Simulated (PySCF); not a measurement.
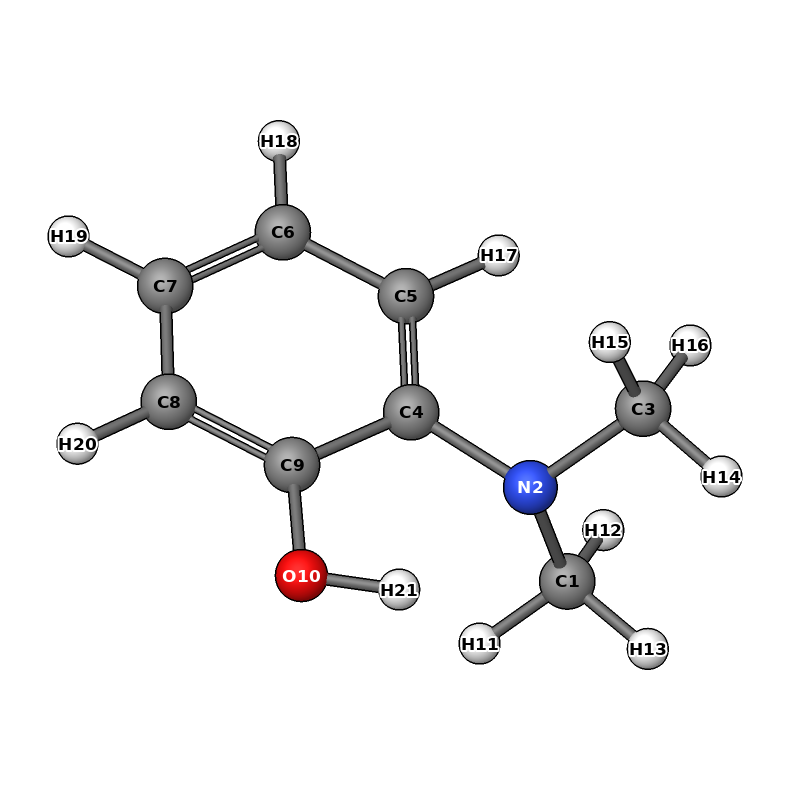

The questions are on ESP-fitted charges. The computed structure is the end point of a PBE0-D3(BJ)/def2-SVP optimisation. No frequency run is at hand to confirm it as a minimum. Properties computed with PBE0/pcSseg-1 in dimethylsulfoxide (IEF-PCM) (PySCF 2.14.0).

List the ESP-fitted charges.

```csv
atom,value (e)
C1,−0.39
N2,−0.07
C3,−0.50
C4,0.09
C5,−0.20
C6,−0.27
C7,−0.14
C8,−0.36
C9,0.33
O10,−0.55
H11,0.14
H12,0.14
H13,0.16
H14,0.19
H15,0.16
H16,0.17
H17,0.19
H18,0.18
H19,0.17
H20,0.21
H21,0.36
```

The PBE0/pcSseg-1 NMR shielding run behind this (21 atoms in its input) needed 49 s on one thread (processor not recorded).
